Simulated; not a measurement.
## Electronic structure of CH4BF2···H3Si in real space

```xyz
12

B    -0.6648    0.1822   -0.3808
Si    1.3044   -0.5919   -1.0394
F    -1.5584   -0.7936   -0.6983
F    -0.7962    1.3940   -0.9853
H     0.2331   -0.0161    0.4958
C    -0.7933    0.4582    1.3752
H     1.6528   -1.9405   -0.5187
H     0.9850   -0.6701   -2.4871
H     2.4478    0.3322   -0.8168
H    -0.2042    1.2750    1.7896
H    -1.8272    0.7905    1.2464
H    -0.7790   -0.4200    2.0196
```

A transition-state structure; geometry: PBE0-D4/def2-TZVP.

These are results of an electronic-structure code, RKS PBE0-D4/def2-TZVPP, not measurements.

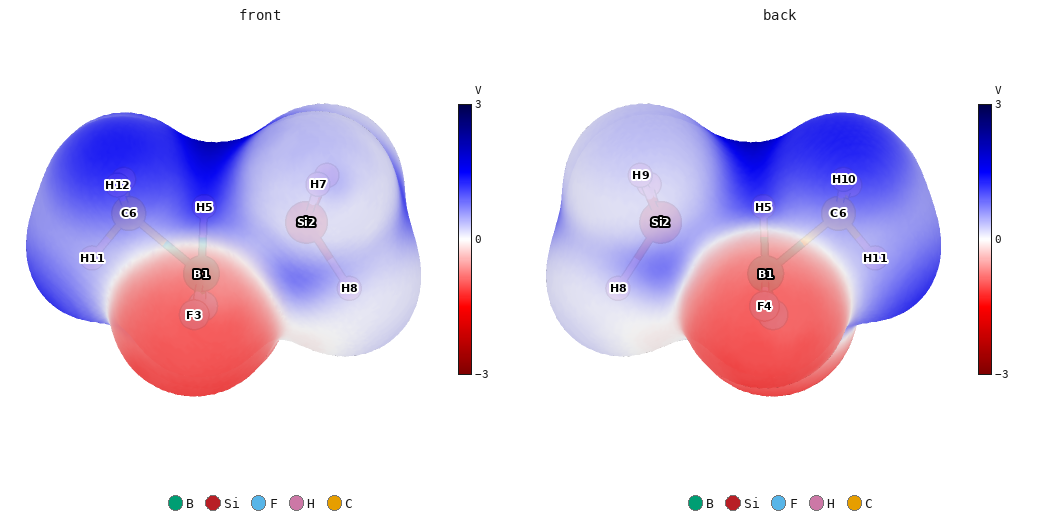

Figure 1. The electrostatic potential painted on the density surface at 0.002 e/bohr³, seen from the front and from behind; the colour scale runs from red (negative) to blue (positive).

Q: Where is the surface potential most negative and most positive?

A: The most negative region (about −1.1 V) lies over F3 and F4, the most positive (about +2.0 V) over the gap between the two molecules, near Si2 and H5.

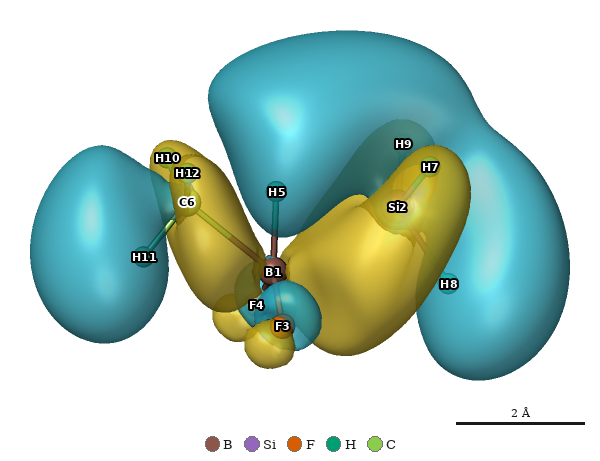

Figure 2. The LUMO at ±0.05 Å⁻³ᐟ² (yellow and cyan are the two phases), seen at a tilt.

Q: Describe this orbital and give its energy.

A: Its weight (Hirshfeld) is mainly on Si2 (about 35 %), H5 (about 15 %), C6 (about 10 %), H8 (about 10 %), B1 (about 10 %) and H11 (about 5 %). Its energy is −0.39 eV.

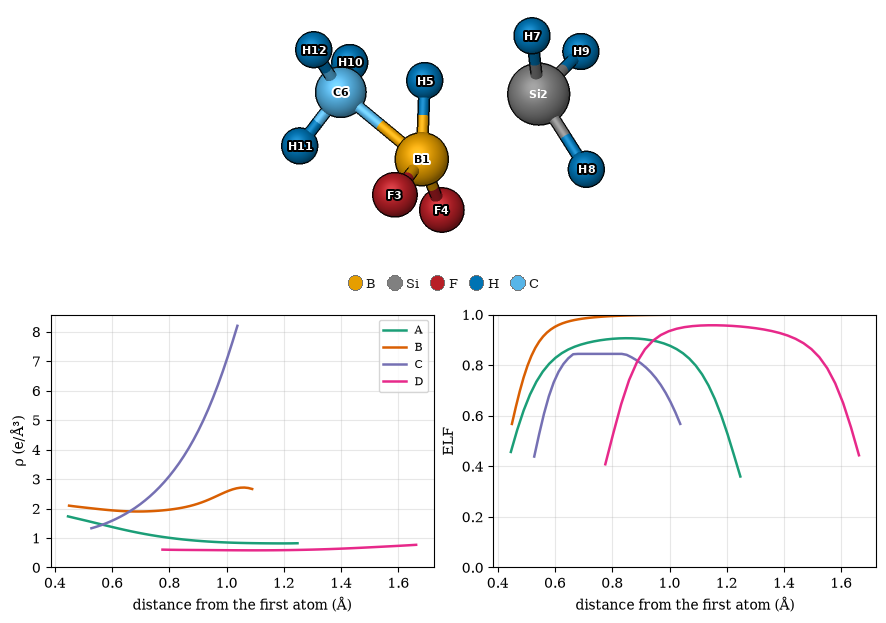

Figure 3. Total electron density and electron localisation function along straight lines between neighbouring atoms. The curves leave out the atomic cores. The structure is drawn too.

Q: Which curve belongs to which contact (B–F, C–B, C–H and Si–B)? The first atom named is at distance zero.

A: Curve A: C–B (1.78 Å): the density is about 0.91 e/Å³ at the midpoint, with its minimum of 0.82 e/Å³ about 1.2 Å from C; the ELF peaks at about 0.90 between the atoms; localised, covalent bonding. Curve B: C–H (1.09 Å): the density is about 2 e/Å³ at the midpoint; the ELF climbs to about 1 towards the hydrogen, as it does in any bond to H: an ordinary covalent bond to hydrogen. Curve C: B–F (1.36 Å): the density is about 2 e/Å³ at the midpoint; the ELF peaks at about 0.85 between the atoms (a polar covalent bond). Curve D: Si2···B1 (2.22 Å): the density falls to about 0.58 e/Å³ on the way; the ELF peaks at about 0.95 between the atoms.

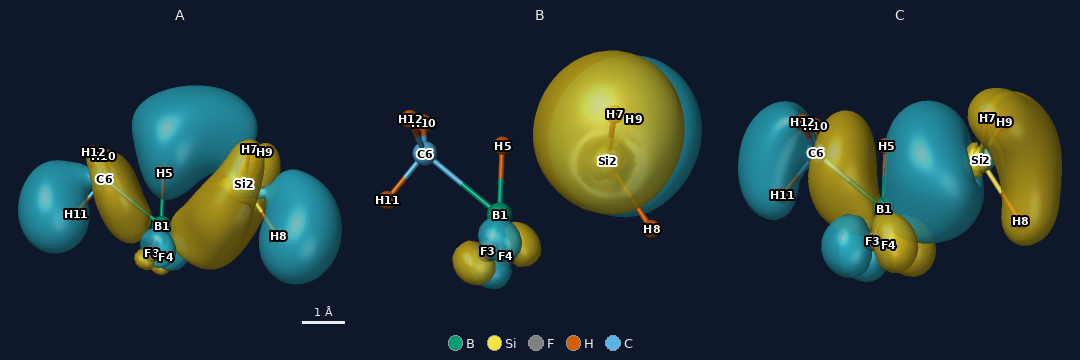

Figure 4. Three frontier orbitals at ±0.08 Å⁻³ᐟ² (yellow and cyan are the two phases), in no order.

Q: Which picture is the HOMO−1, the HOMO and the LUMO?

A: B is the HOMO−1 (−10.01 eV). It lies mainly on Si2 (about 40 %), H7 (about 25 %) and H9 (about 25 %). C is the HOMO (−7.35 eV). It lies mainly on Si2 (about 25 %), C6 (about 20 %), B1 (about 15 %), F3 (about 10 %) and F4 (about 10 %). A is the LUMO (−0.39 eV). By Hirshfeld shares it lies mainly on Si2 (about 35 %), H5 (about 15 %), C6 (about 10 %), H8 (about 10 %), B1 (about 10 %) and H11 (about 5 %).

Q: What is the HOMO–LUMO gap?

A: 6.96 eV between the orbital energies.

Cost: the PBE0-D4/def2-TZVPP run behind this (12 atoms in its input) took 1.1 s of wall time on 8 threads of Intel Xeon 6975P-C. The command was `dft run in.yaml --threads 8 --pin off --events-out ev --progress --plain --max-ram 19148MiB`. The host was shared with other jobs. The program was a development build.
